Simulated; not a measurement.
# Which axis? Three views of TiTe₂

TiTe₂ in the tetragonal space group P4₂/mnm, with a = 6.690 Å and c = 3.637 Å. Cell and atoms were relaxed with PBEsol.

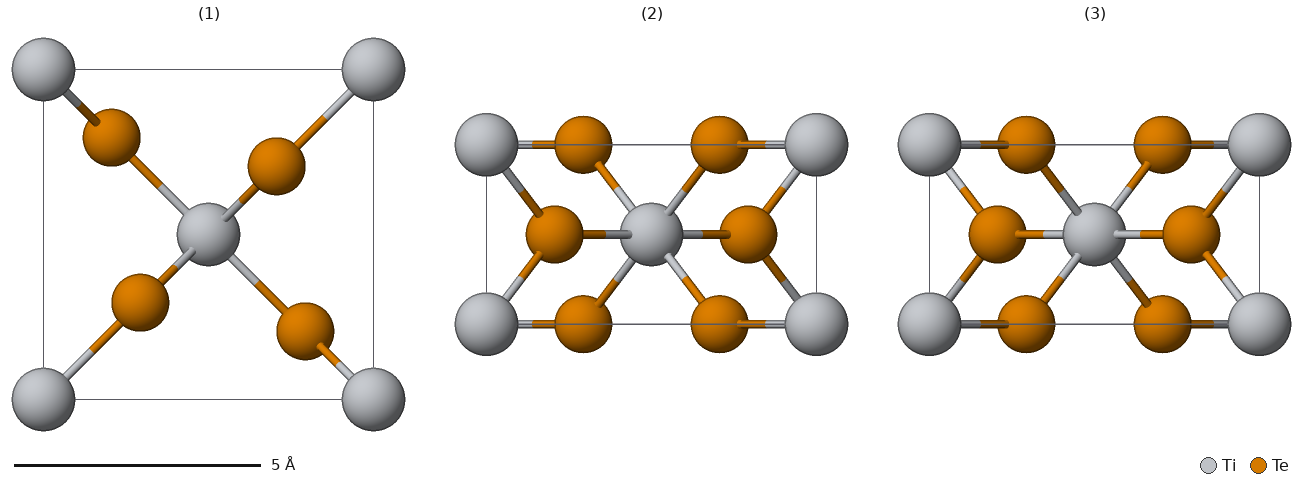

## Exercises

1. Which panel looks down c?

## Answers

1. Panel (1). Down c the outline of a tetragonal cell is a square, 6.69 Å on a side. The other two show rectangles of 6.69 by 3.64 Å.

Atoms that lie behind one another merge in such a view: the 15 balls drawn show at 11 places down a, 11 places down b and 9 places down c.

This arrangement was built for the calculation; it isn't taken from a measured crystal.

Run time: 33 s on 8 threads of Arm Neoverse V1, shared host (cell relaxation, PBEsol, TiTe2, 6 atoms, k-mesh 6×6×8, cutoff 420 eV).
